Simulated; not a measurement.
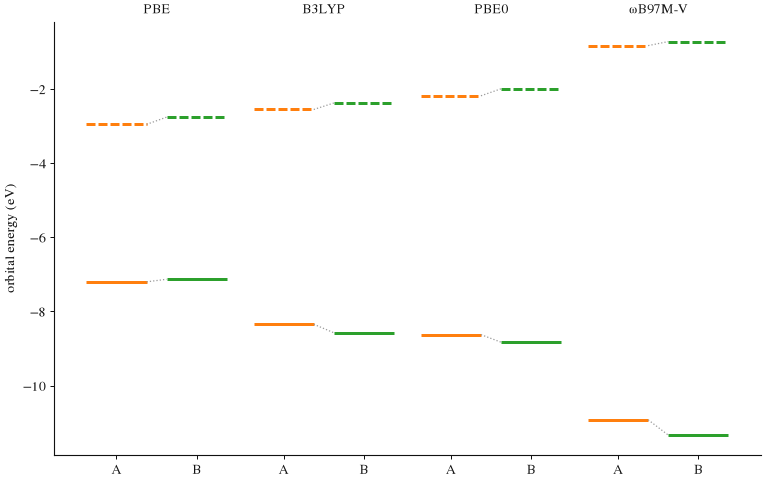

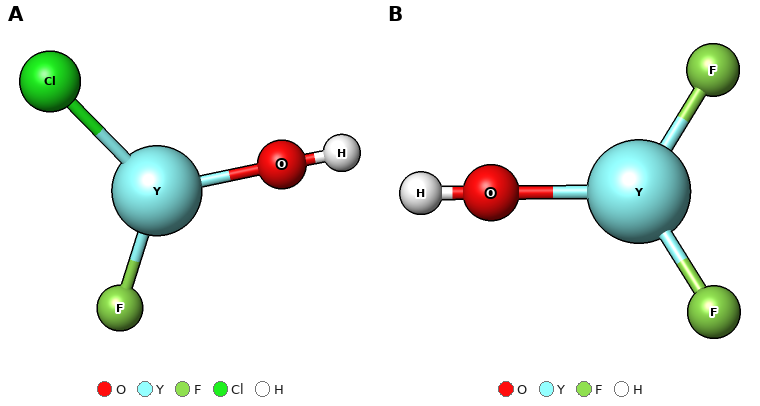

One change: A, YHOClF (SMILES [OH][Y]([F])[Cl]), becomes B, YHOF₂ (SMILES [OH][Y]([F])[F]). Cl on Y is replaced by F. HOMO (solid) and LUMO (dashed) computed in def2-TZVPP at PBE0-D4/def2-TZVP geometries, both minima by their frequencies, gas phase.

What does the change do to HOMO and LUMO?

Answer. PBE: the HOMO rises by 0.07 eV, the LUMO rises by 0.20 eV, and the separation goes from 4.25 to 4.37 eV. B3LYP: the HOMO falls by 0.23 eV, the LUMO rises by 0.17 eV, and the separation goes from 5.79 to 6.20 eV. PBE0: the HOMO falls by 0.20 eV, the LUMO rises by 0.19 eV, and the separation goes from 6.44 to 6.83 eV. ωB97M-V: the HOMO falls by 0.41 eV, the LUMO rises by 0.11 eV, and the separation goes from 10.09 to 10.61 eV.

Do the functionals agree on the effect?

Answer. Not on every direction; the HOMO shift lies between −0.41 and 0.07 eV and the LUMO shift between 0.11 and 0.20 eV, while the separations themselves differ by up to 6.2 eV between functionals.

Known limits of this run: core potentials past krypton.
